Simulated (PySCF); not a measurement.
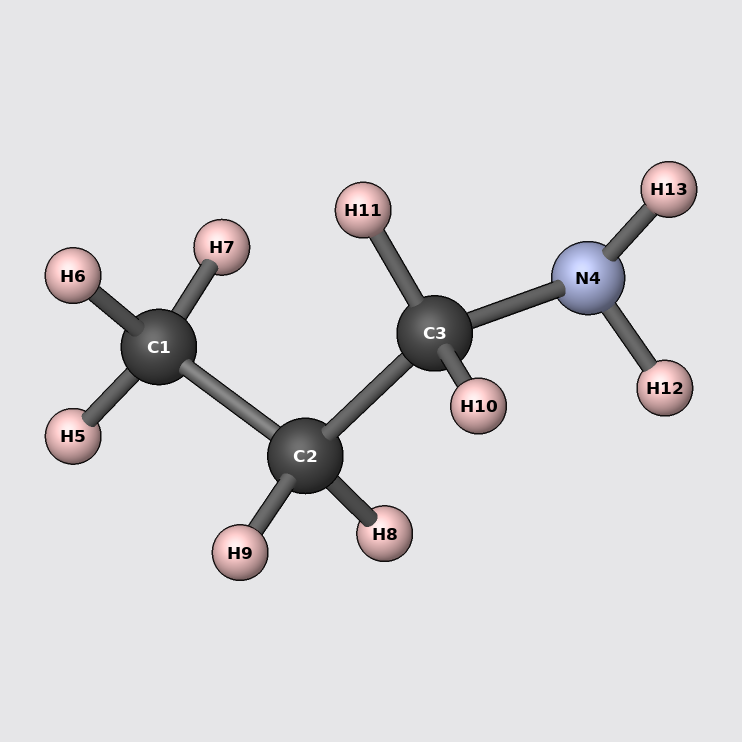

The questions are on isotropic NMR shieldings of the H atoms. Geometry: a distorted geometry made from a computed GFN2-xTB structure, not a minimum. Level of theory: GIAO PBE0/pcSseg-1 NMR shielding, non-relativistic, gas phase (PySCF 2.14.0).

Give the isotropic NMR shieldings of the H atoms atom by atom.

```tsv
atom	σ (ppm)
H5	30.65
H6	30.93
H7	30.06
H8	30.69
H9	30.08
H10	28.17
H11	29.46
H12	31.68
H13	31.10
```

The PBE0/pcSseg-1 NMR shielding run behind this (13 atoms in its input) took 6.5 s of wall time on one thread (processor not recorded).
